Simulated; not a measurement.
# Sc3Cu: from a guess to a relaxed structure, part 3 of 3

Aim: relax a trial structure of Sc3Cu and see where it ends.

DFT PBE, scalar-relativistic, plane waves, PAW. The steps go on from the part before.

### 4 Spin check on a coarse mesh

Contents of input.yaml:

```yaml
crystal:
  lattice:
    - [5.9816565366, 0.0, 0.0]
    - [-2.9908282683, 5.1802665174, 0.0]
    - [0.0, 0.0, 2.8153153028]
  atoms:
    - { symbol: Sc, position: [0.5, 0.0, 0.0], spin: 1.0 }
    - { symbol: Sc, position: [0.0, 0.5, 0.0], spin: 1.0 }
    - { symbol: Sc, position: [0.5, 0.5, 0.0], spin: 1.0 }
    - { symbol: Cu, position: [0.0, 0.0, 0.0] }
basis:
  ecutwfc: 420
kpoints:
  mp_grid: { grid: [3, 3, 6] }
hamiltonian:
  xc: pbe
scf:
  occupations: { method: gaussian, width: 0.1 }
  lower_state_search: "off"
output:
  forces: true
  stress: true
  eigenvalues: true
  populations: true
magnetization:
  spin_polarized: true
```

On the command line:

```sh
dft run input.yaml --threads 1 --pin off --max-ram 2560MiB --backend cpu --events-out ev --progress --plain --runs-dir out
```

Output (excerpt; [...] marks lines left out):

```text
[...]
SCF converged after 22 iterations
Magnetization: 1.1849 μB (26.5925 up, 25.4075 down)
Absolute magnetization: 1.1967 μB (∫|ρ↑−ρ↓|, with the PAW one-centre terms)
Spin contamination: 0.0126 ħ² per cell (⟨S²⟩ above its minimum at these occupations)
[...]
        0.195270       0.000000       0.000000
        0.000000       0.195270       0.000000
        0.000000       0.000000      -0.365542
  P = ⅓ Tr σ = 0.0083 GPa (0.083 kbar)
--- Band table (eV; the first three rows and the last of 24) ---
[...]
--- Löwdin populations: 4 sites ---
  site symbol       q [e]    m [muB]
     0     Sc     10.8886     0.3618
     1     Sc     10.8886     0.3618
     2     Sc     10.8886     0.3618
     3     Cu     18.7316     0.0137
  spilling = 0.011590 (of n_electrons = 52.000000)
```

Run time: 11 s. Hardware: 1 thread of Intel Xeon at 2.70GHz, shared host; peak memory 0.42 GiB.

Site by site:

```
atom  moment in the atom's sphere (μB)  Löwdin electrons
 Sc1                              0.24             10.89
 Sc2                              0.24             10.89
 Sc3                              0.24             10.89
 Cu4                              0.06             18.73
```

The Löwdin counts miss 0.60 of the 52 electrons, which the atomic orbitals do not span, so they are no charges.

The same cell is solved with trial moments on Sc. The largest site moment that stays is 0.24 μB and the cell's total 1.18 μB. The workflow keeps spin only above 0.25 μB on a site, so the next run goes without spin, although a moment survived, so a magnetic state may lie a little lower.

### 5 Full relaxation

The end of the coarse run is made exact in the group found at a tolerance of 0.06 Å and reduced to its primitive cell.

Contents of input.yaml:

```yaml
crystal:
  lattice:
    - [5.9816565366, 0.0, 0.0]
    - [-2.9908282683, 5.1802665174, 0.0]
    - [0.0, 0.0, 2.8153153028]
  atoms:
    - { symbol: Sc, position: [0.5, 0.0, 0.0] }
    - { symbol: Sc, position: [0.0, 0.5, 0.0] }
    - { symbol: Sc, position: [0.5, 0.5, 0.0] }
    - { symbol: Cu, position: [0.0, 0.0, 0.0] }
basis:
  ecutwfc: 420
kpoints:
  mp_grid: { grid: [12, 12, 16] }
hamiltonian:
  xc: pbe
scf:
  occupations: { method: gaussian, width: 0.1 }
output:
  forces: true
  stress: true
  eigenvalues: true
  write_density: true
  write_potential: true
  elf: true
  volumetric_format: npy
relax:
  adjacent_minimum: "off"
  f_tol: 0.01
  max_steps: 80
  cell: { stress_tol: 0.05 }
```

On the command line:

```sh
dft run input.yaml --threads 1 --pin off --max-ram 2560MiB --backend cpu --events-out ev --progress --plain --runs-dir out
```

Output:

```text
Warning: RAYON_NUM_THREADS=1 ignored (pool sized by the plan → 1); use --threads N
[... 9 set-up lines as earlier in the session ...]
Crystal: 4 atoms, lattice volume = 87.237 Å³
Basis set: ecut = 420 eV, 1689 PW (Γ), exchange–correlation on 80×80×40 points (8 copies of the dense FFT grid, shifted against one another)
Bands: 32, of which v1, the nominal top of the filled ones, is band 26 counted from 1 (25 counted from 0)
[... 1 set-up line as earlier in the session ...]
Space group: P6/mmm (ITA 191), of the structure as read, at distance tolerance 4.4e-5 Å
k-points: 171 of 2304
[... 8 set-up lines as earlier in the session ...]
SCF iter   1: F=—  HF=-13030.620453 eV  |F-HF|=—  |Δ(HF+E_count)|=         —  Δρ=3.69e-3  dr2=1.16e-2  ethr=1.77e-3  ⟨swp⟩=4.4  Hψ=18029  notcnv=0
preconditioner: auto → Kerker (q_TF=auto, 2.503 Å⁻¹)  [metal: Δε(μ)=0.007 eV  Ē_g=3.066 eV  σ=0.100 eV  W_gap=0.04  n_scr=20 (ndim 8)  ℏωp=17.8 eV  f_vac=0.000  D(μ)=6.87/eV (n_scr^D=74)]
SCF iter   2: F=—  HF=-13030.620070 eV  |F-HF|=—  |Δ(HF+E_count)|=   3.83e-4  Δρ=1.63e-3  dr2=2.09e-3  ethr=2.22e-5  ⟨swp⟩=2.2  Hψ=9704  notcnv=0
SCF iter   3: F=—  HF=-13030.619930 eV  |F-HF|=—  |Δ(HF+E_count)|=   1.40e-4  Δρ=9.99e-4  dr2=9.45e-4  ethr=4.02e-6  ⟨swp⟩=2.0  Hψ=7204  notcnv=0
SCF iter   4: F=—  HF=-13030.619853 eV  |F-HF|=—  |Δ(HF+E_count)|=   7.76e-5  Δρ=2.26e-4  dr2=3.47e-5  ethr=1.82e-6  ⟨swp⟩=2.0  Hψ=6303  notcnv=0
SCF iter   5: F=—  HF=-13030.619821 eV  |F-HF|=—  |Δ(HF+E_count)|=   3.20e-5  Δρ=4.15e-5  dr2=2.98e-6  ethr=6.68e-8  ⟨swp⟩=2.0  Hψ=7743  notcnv=0  defer=1
SCF iter   6: F=—  HF=-13030.619821 eV  |F-HF|=—  |Δ(HF+E_count)|=   4.51e-7  Δρ=1.89e-5  dr2=4.96e-7  ethr=5.73e-9  ⟨swp⟩=2.0  Hψ=6887  notcnv=0  defer=1
SCF iter   7: F=-13030.619821 eV  HF=-13030.619821 eV  |F-HF|=1.21e-8  |Δ(HF+E_count)|=   4.81e-8  Δρ=7.27e-6  dr2=4.00e-8  ethr=1.92e-10  ⟨swp⟩=9.7  Hψ=35329  notcnv=0
SCF 1 converged in 7 iterations: F = -13030.619821 eV  dr2 = 4.00e-8
relax step   1: F+E_penalty+E_count = -13030.61982103 eV  Δ(F+E_penalty+E_count) = +0.000e0 eV  max|allowed force component| = 5.522e-29 eV/Å  Δτ_max = 0.0000 Å  P = -0.111 GPa  Ω = 87.237 Å³  (7 SCF iters, dr2 threshold 1.00e-7 eV, accepted)
Crystal: 4 atoms, lattice volume = 86.940 Å³
[... 2 set-up lines as earlier in the session ...]
iter 1 solved again at ethr=5.48e-6 eV; its pass at ethr=3.10e-3 eV (dr2=2.85e-3 eV) is discarded
SCF iter   1: F=—  HF=-13030.620817 eV  |F-HF|=—  |Δ(HF+E_count)|=         —  Δρ=1.80e-3  dr2=3.07e-3  ethr=5.48e-6  ⟨swp⟩=3.0  Hψ=27866  notcnv=0
preconditioner: auto → Kerker (q_TF=auto, 2.504 Å⁻¹)  [metal: Δε(μ)=0.002 eV  Ē_g=3.089 eV  σ=0.100 eV  W_gap=0.01  n_scr=20 (ndim 8)  ℏωp=17.8 eV  f_vac=0.000  D(μ)=6.75/eV (n_scr^D=74)]
SCF iter   2: F=—  HF=-13030.620502 eV  |F-HF|=—  |Δ(HF+E_count)|=   3.15e-4  Δρ=4.25e-4  dr2=3.33e-4  ethr=5.48e-6  ⟨swp⟩=2.0  Hψ=6326  notcnv=0
SCF iter   3: F=—  HF=-13030.620427 eV  |F-HF|=—  |Δ(HF+E_count)|=   7.54e-5  Δρ=3.58e-4  dr2=1.68e-4  ethr=6.41e-7  ⟨swp⟩=2.0  Hψ=6567  notcnv=0
SCF iter   4: F=—  HF=-13030.620367 eV  |F-HF|=—  |Δ(HF+E_count)|=   5.92e-5  Δρ=9.62e-5  dr2=5.72e-6  ethr=3.23e-7  ⟨swp⟩=2.0  Hψ=6166  notcnv=0
SCF iter   5: F=—  HF=-13030.620367 eV  |F-HF|=—  |Δ(HF+E_count)|=   2.09e-8  Δρ=2.77e-5  dr2=2.82e-7  ethr=1.10e-8  ⟨swp⟩=2.0  Hψ=7021  notcnv=0
SCF iter   6: F=-13030.620368 eV  HF=-13030.620368 eV  |F-HF|=9.59e-9  |Δ(HF+E_count)|=   1.53e-7  Δρ=6.35e-6  dr2=4.49e-8  ethr=3.43e-10  ⟨swp⟩=8.2  Hψ=36457  notcnv=0
the search or the solves at the SCF's close seem to have found levels that the self-consistency loop had missed (the run counts 1). By its estimate they hold under 1e-12 electrons; where the run keeps them, the occupations were computed again with them
SCF 2 converged in 6 iterations: F = -13030.620368 eV  dr2 = 4.49e-8
relax step   2: F+E_penalty+E_count = -13030.62036751 eV  Δ(F+E_penalty+E_count) = -5.465e-4 eV  max|allowed force component| = 1.249e-29 eV/Å  Δτ_max = 0.0000 Å  P = +0.090 GPa  Ω = 86.940 Å³  energy of the carried Pulay correction = +6.285e-5 eV  (6 SCF iters, dr2 threshold 1.78e-7 eV, accepted)
Crystal: 4 atoms, lattice volume = 87.144 Å³
Basis set: ecut = 420 eV, 1713 PW (Γ), exchange–correlation on 80×80×40 points (8 copies of the dense FFT grid, shifted against one another)
iter 1 solved again at ethr=3.15e-6 eV; its pass at ethr=3.10e-3 eV (dr2=1.64e-3 eV) is discarded
SCF iter   1: F=—  HF=-13030.620715 eV  |F-HF|=—  |Δ(HF+E_count)|=         —  Δρ=1.17e-3  dr2=1.67e-3  ethr=3.15e-6  ⟨swp⟩=2.3  Hψ=26917  notcnv=0
preconditioner: auto → Kerker (q_TF=auto, 2.503 Å⁻¹)  [metal: Δε(μ)=0.004 eV  Ē_g=3.114 eV  σ=0.100 eV  W_gap=0.02  n_scr=20 (ndim 8)  ℏωp=17.8 eV  f_vac=0.000  D(μ)=6.71/eV (n_scr^D=74)]
SCF iter   2: F=—  HF=-13030.620558 eV  |F-HF|=—  |Δ(HF+E_count)|=   1.57e-4  Δρ=3.05e-4  dr2=2.27e-4  ethr=3.15e-6  ⟨swp⟩=1.9  Hψ=5791  notcnv=0
SCF iter   3: F=—  HF=-13030.620514 eV  |F-HF|=—  |Δ(HF+E_count)|=   4.43e-5  Δρ=2.84e-4  dr2=1.07e-4  ethr=4.37e-7  ⟨swp⟩=2.0  Hψ=6637  notcnv=0
SCF iter   4: F=—  HF=-13030.620501 eV  |F-HF|=—  |Δ(HF+E_count)|=   1.36e-5  Δρ=7.08e-5  dr2=3.20e-6  ethr=2.05e-7  ⟨swp⟩=2.0  Hψ=6217  notcnv=0
SCF iter   5: F=—  HF=-13030.620462 eV  |F-HF|=—  |Δ(HF+E_count)|=   3.85e-5  Δρ=1.55e-5  dr2=1.13e-7  ethr=6.15e-9  ⟨swp⟩=2.0  Hψ=9865  notcnv=0
SCF iter   6: F=-13030.620462 eV  HF=-13030.620462 eV  |F-HF|=7.68e-10  |Δ(HF+E_count)|=   1.25e-8  Δρ=4.71e-6  dr2=2.02e-8  ethr=1.79e-10  ⟨swp⟩=7.8  Hψ=31510  notcnv=0
the search or the solves at the SCF's close seem to have found levels that the self-consistency loop had missed (the run counts 1). By its estimate they hold under 1e-12 electrons; where the run keeps them, the occupations were computed again with them
SCF 3 converged in 6 iterations: F = -13030.620462 eV  dr2 = 2.02e-8
relax step   3: F+E_penalty+E_count = -13030.62046213 eV  Δ(F+E_penalty+E_count) = -9.462e-5 eV  max|allowed force component| = 1.893e-29 eV/Å  Δτ_max = 0.0000 Å  P = -0.001 GPa  Ω = 87.144 Å³  energy of the carried Pulay correction = +2.365e-5 eV  (6 SCF iters, dr2 threshold 9.29e-8 eV, accepted)
Initial wavefunctions: pseudopotential atomic-orbital guess (no wavefunctions were taken with the density)
iter 1 solved again at ethr=1.31e-7 eV; its pass at ethr=3.10e-3 eV (dr2=6.83e-5 eV) is discarded
SCF iter   1: F=—  HF=-13030.620459 eV  |F-HF|=—  |Δ(HF+E_count)|=         —  Δρ=7.29e-5  dr2=1.19e-7  ethr=1.31e-7  ⟨swp⟩=3.2  Hψ=32819  notcnv=0
preconditioner: auto → Kerker (q_TF=auto, 2.503 Å⁻¹)  [metal: Δε(μ)=0.001 eV  Ē_g=3.101 eV  σ=0.100 eV  W_gap=0.00  n_scr=20 (ndim 8)  ℏωp=17.8 eV  f_vac=0.000  D(μ)=6.74/eV (n_scr^D=74)]
SCF iter   2: F=—  HF=-13030.620434 eV  |F-HF|=—  |Δ(HF+E_count)|=   2.47e-5  Δρ=3.72e-5  dr2=4.25e-8  ethr=2.29e-10  ⟨swp⟩=2.1  Hψ=8841  notcnv=0
SCF iter   3: F=—  HF=-13030.620439 eV  |F-HF|=—  |Δ(HF+E_count)|=   5.09e-6  Δρ=2.14e-6  dr2=2.31e-9  ethr=8.17e-11  ⟨swp⟩=2.3  Hψ=7088  notcnv=0
SCF iter   4: F=—  HF=-13030.620439 eV  |F-HF|=—  |Δ(HF+E_count)|=   2.79e-9  Δρ=1.23e-6  dr2=9.35e-10  ethr=4.45e-12  ⟨swp⟩=2.0  Hψ=9733  notcnv=0
SCF iter   5: F=—  HF=-13030.620439 eV  |F-HF|=—  |Δ(HF+E_count)|=   2.12e-9  Δρ=4.07e-7  dr2=1.17e-10  ethr=1.80e-12  ⟨swp⟩=2.0  Hψ=6348  notcnv=0
SCF iter   6: F=-13030.620439 eV  HF=-13030.620439 eV  |F-HF|=2.00e-11  |Δ(HF+E_count)|=  2.29e-10  Δρ=1.33e-7  dr2=1.30e-11  ethr=1.00e-12  ⟨swp⟩=5.3  Hψ=22966  notcnv=0
SCF 4 converged in 6 iterations: F = -13030.620439 eV  dr2 = 1.30e-11
relax step   4: F+E_penalty+E_count = -13030.62043919 eV  Δ(F+E_penalty+E_count) = +2.294e-5 eV  max|allowed force component| = 3.997e-29 eV/Å  Δτ_max = 0.0000 Å  P = -0.001 GPa  Ω = 87.144 Å³  stress off target by 6.74e-4 GPa  SCF on the basis re-selected at this cell (its energy is not comparable with the rows above)  (6 SCF iters)
basis re-selected at this cell: Δ(F+E_penalty+E_count) = +2.294e-5 eV, ΔP = +0.000 GPa vs the last step (what re-selecting the basis moved, of the pressure what is left beyond the Pulay correction that the steps carried, after the strain that the cell walked since its last selection, with what the two solves' SCF thresholds leave and, on support functions, any second-order correction that the steps lacked; it is no measure of the basis error at this ecutwfc). This SCF's stress stands 6.74e-4 GPa from its target on what of the cell is left free (relax.cell.stress_tol is 5.00e-2 GPa) and its largest allowed force component is 4.00e-29 eV/Å (relax.f_tol is 1.00e-2 eV/Å): within both
SCF converged after 6 iterations
Free energy (F): -13030.620439 eV
Harris-Foulkes:  -13030.620439 eV  (|F-HF|=2.00e-11)
Internal energy: -13030.586723 eV  (E = F + TS)
E sigma→0 (E₀):  -13030.603581 eV
Entropy (-TS):   -0.033717 eV (-8.429 meV/atom)
Fermi energy:    10.040232 eV
--- Per-component energies (eV) ---
  E_band       = -965.466216
  E_kinetic    = 1082.658652
  E_local      = -8032.573777  (includes V_loc(G=0)·N_el)
  E_nonlocal   = 644.574349
  E_hartree    = 3322.889222
  E_xc         = -400.691751
  E_vxc        = -500.506599  (∫ρ·V_xc dr)
  E_paw        = -4532.459570  (= ΣΔE_a)
  E_vpaw       = -805.397453  (= ΣTr[D̂ρ^β])
  E_aug_tail   = 0.000327  (compensation charges beyond the density's cutoff)
  E_ewald      = -5114.984174
  E_smearing   = -0.033717  (= −TS)
  E_closure    = 0.000000  (closes the sum)
  Σ components = -13030.620439   (vs F -13030.620439, Δ=0.00e0)
--- Forces (eV/Å), atoms counted from 1 ---
  atom   1  Sc     0.00000000     0.00000000     0.00000000
  atom   2  Sc     0.00000000     0.00000000     0.00000000
  atom   3  Sc    -0.00000000     0.00000000     0.00000000
  atom   4  Cu     0.00000000     0.00000000     0.00000000
  max |Σ_I F_I| component: 1.89e-29 eV/Å
--- Stress (GPa, compression-positive) ---
       -0.000674       0.000000       0.000000
       -0.000000      -0.000674      -0.000000
        0.000000      -0.000000      -0.000170
  P = ⅓ Tr σ = -0.0005 GPa (-0.005 kbar)
--- Band table (eV; the first three rows and the last of 171) ---
  k-point 0: bands = ["-102.3593", "-59.7801", "-59.7801", "-59.6164", "-39.4998", "-39.4116", "-39.4116", "-18.4613", "-18.2443", "-18.2443", "-17.9244", "-17.8133", "-17.8133", "-17.7662", "-17.7070", "-17.7070", "4.3210", "7.0186", "7.0186", "7.0742", "7.4775", "7.9362", "7.9362", "9.3228", "9.3228", "9.4749", "10.0416", "10.0416", "10.2438", "10.2438", "10.5056", "12.5667"]
  k-point 1: bands = ["-102.3593", "-59.7801", "-59.7801", "-59.6170", "-39.4958", "-39.4078", "-39.4078", "-18.4569", "-18.2405", "-18.2405", "-17.9215", "-17.8106", "-17.8106", "-17.7968", "-17.7357", "-17.7357", "4.4032", "7.0345", "7.0345", "7.1180", "7.5263", "7.8934", "7.8934", "9.4145", "9.4145", "9.5450", "10.0668", "10.0668", "10.3076", "10.3076", "10.3320", "12.7382"]
  k-point 2: bands = ["-102.3591", "-59.7799", "-59.7799", "-59.6187", "-39.4844", "-39.3969", "-39.3969", "-18.4441", "-18.2296", "-18.2296", "-17.9133", "-17.8834", "-17.8168", "-17.8168", "-17.8029", "-17.8029", "4.6448", "7.0771", "7.0771", "7.2281", "7.6845", "7.7801", "7.7801", "9.6533", "9.6533", "9.7475", "9.9319", "10.1150", "10.1150", "10.5277", "10.5277", "13.0247"]
  k-point 170: bands = ["-102.3584", "-59.7789", "-59.7789", "-59.6320", "-39.3524", "-39.3524", "-39.3104", "-18.4818", "-18.4818", "-18.4292", "-18.1171", "-18.1171", "-18.0781", "-17.9268", "-17.9268", "-17.8115", "7.2306", "7.2306", "7.4634", "7.4634", "7.6141", "8.5464", "8.9607", "8.9607", "10.2754", "10.2754", "10.5750", "10.6414", "10.6414", "11.1984", "11.1984", "11.2019"]
--- Relaxed structure (3 steps of the walk, 3 accepted, 1 SCFs on fresh bases) ---
  F+E_penalty+E_count = -13030.62043919 eV   max|allowed force component| = 3.997e-29 eV/Å   (the final SCF, on the basis selected at the relaxed cell)
  cell:  # Å, volume = 87.1436 Å³
    - [5.965833489780233, -1.3853530977916033e-33, 3.5174980998614926e-34]
    - [-2.9829167448901166, 5.166563356897653, -7.663773384433616e-34]
    - [1.6555390914750292e-34, -3.209198854243903e-34, 2.8272394880776615]
  atoms:
    - { symbol: Sc, position: [0.5, 1.0928358173348705e-35, -1.0691058840368783e-50] }
    - { symbol: Sc, position: [5.551115123125783e-17, 0.5000000000000001, 2.1382117680737565e-50] }
    - { symbol: Sc, position: [0.5, 0.5000000000000001, -2.1382117680737565e-50] }
    - { symbol: Cu, position: [-1.414221566309838e-35, -1.8516487270457992e-36, 2.5737787947340145e-85] }
```

Wall time 2.2 min (1 thread of Intel Xeon at 2.70GHz, shared host); peak memory 0.66 GiB.

Relaxation path:

| step | energy from step 1 (eV/cell) | largest force component (eV/Å) | pressure (GPa) | volume (Å³) |
| --- | --- | --- | --- | --- |
| 1 | 0.0000 | 0.0000 | -0.11 | 87.24 |
| 2 | -0.0005 | 0.0000 | 0.09 | 86.94 |
| 3 | -0.0006 | 0.0000 | 0.00 | 87.14 |
| 4 | -0.0006 | 0.0000 | 0.00 | 87.14 |

Step 1 is the start. Step 4 repeats the geometry before it on a plane-wave basis chosen anew for that cell, so its energy need not be comparable with the rows above.

|  | before | after | change |
| --- | --- | --- | --- |
| a (Å) | 5.982 | 5.966 | -0.3 % |
| b (Å) | 5.982 | 5.966 | -0.3 % |
| c (Å) | 2.815 | 2.827 | +0.4 % |
| volume (Å³/atom) | 21.81 | 21.79 | -0.1 % |
| shortest distance (Å) | 2.815 | 2.827 | +0.4 % |
| space group (0.01 Å) | P6/mmm | P6/mmm | same |

The run keeps the 24 symmetry operations of the start, so it could not have lowered the symmetry.

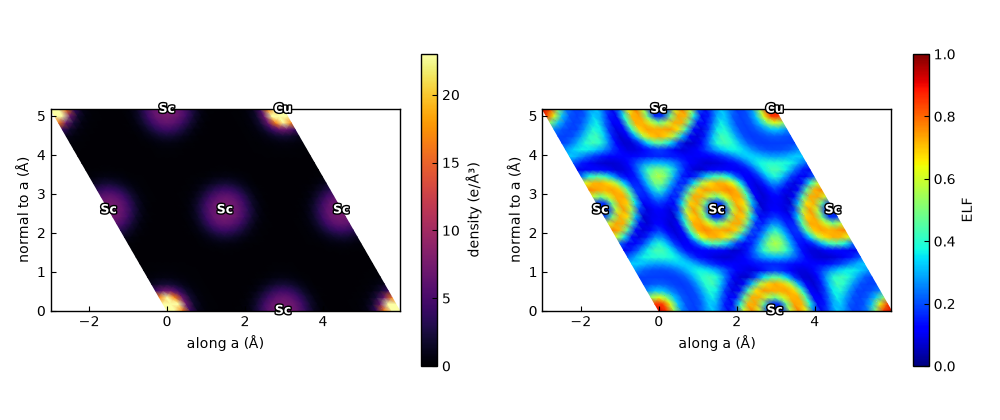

Density (left) and ELF (right) in a lattice plane of the grid's cell (edges 5.97 and 5.97 Å, at 0.000 of the third edge), which holds Sc and Cu. Only atoms in the plane are labelled; the density scale stops at 23.00 e/Å³. Both are smooth fields of the valence electrons: close to the nuclei they are not physical.

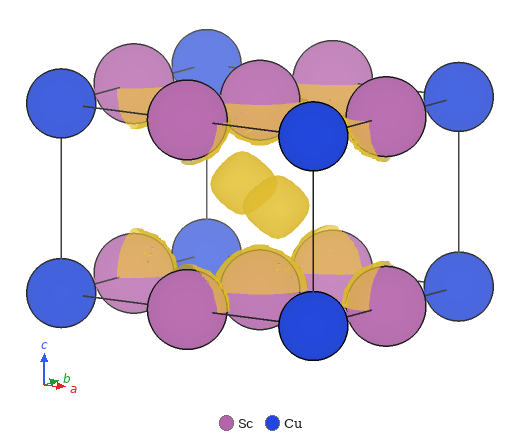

Surface of ELF = 0.73, drawn in one cell.

The highest ELF values outside the cores: 0.79 between the atoms, 2.2 Å from Sc.

### 6 Changing settings: f_tol 0.1, max_displacement 0.05

Changes to input.yaml since step 5:

```diff
@@ -20,12 +20,9 @@
   forces: true
+  eigenvalues: true
   stress: true
-  eigenvalues: true
-  write_density: true
-  write_potential: true
-  elf: true
-  volumetric_format: npy
 relax:
   adjacent_minimum: "off"
-  f_tol: 0.01
+  f_tol: 0.1
   max_steps: 80
   cell: { stress_tol: 0.05 }
+  max_displacement: 0.05
```

On the command line:

```sh
dft run input.yaml --threads 1 --pin off --max-ram 2560MiB --backend cpu --events-out ev --progress --plain --runs-dir out
```

Output (excerpt; [...] marks lines left out):

```text
Warning: RAYON_NUM_THREADS=1 ignored (pool sized by the plan → 1); use --threads N
[...]
[... 4 set-up lines as earlier in the session ...]
[...]
Crystal: 4 atoms, lattice volume = 87.237 Å³
[...]
  cell:  # Å, volume = 87.1436 Å³
    - [5.965832770328134, -1.3853530977916033e-33, 0.0]
    - [-2.982916385164067, 5.166562733833858, -1.1903779213997849e-33]
    - [0.0, -6.469337372840883e-34, 2.8272405789845885]
  atoms:
    - { symbol: Sc, position: [0.5, -1.781455507327719e-35, 1.235413821472327e-83] }
    - { symbol: Sc, position: [-1.318014533510242e-68, 0.5, 0.0] }
    - { symbol: Sc, position: [0.5, 0.5, 0.0] }
    - { symbol: Cu, position: [-2.2882362199481863e-35, 3.872729363755919e-36, 0.0] }
```

Run time: 2.4 min. Hardware: 1 thread of Intel Xeon at 2.70GHz, shared host; peak memory 0.66 GiB.

```
    run     ending  energy change  pressure (GPa)  gap (eV)  force (eV/Å)  cycles     time
 step 5  converged              0             0.0      0.00          0.00       -  2.2 min
variant  converged   0.0 meV/atom             0.0      0.00          0.00       -  2.4 min
```

Energy and cycle count are those of the reference, so the change (convergence setting and walk settings) left the result and the number of cycles as they were.

### 7 Outcome

The summary covers parts 1 to 3. Changes of volume or cell count from the first structure of part 1.

| quantity | value |
| --- | --- |
| symmetry at the end (tolerance 0.05 Å) | space group P6/mmm (No. 191) |
| conventional cell | a = 5.966 Å, b = 5.966 Å, c = 2.827 Å, α = 90.00°, β = 90.00°, γ = 120.00° |
| volume | 21.79 Å³/atom |
| energy over the elements | +0.50 eV/atom |
| gap on the mesh | none (metal) |

In words: The space group P6/mmm (No. 191) is kept, and the volume per atom grows by 27.9 % from the first guess. The formation energy is positive, so the separate elements lie lower. No finished test with a distortion of lower symmetry is shown, so the end may be a saddle point. Other magnetic orders were not searched.
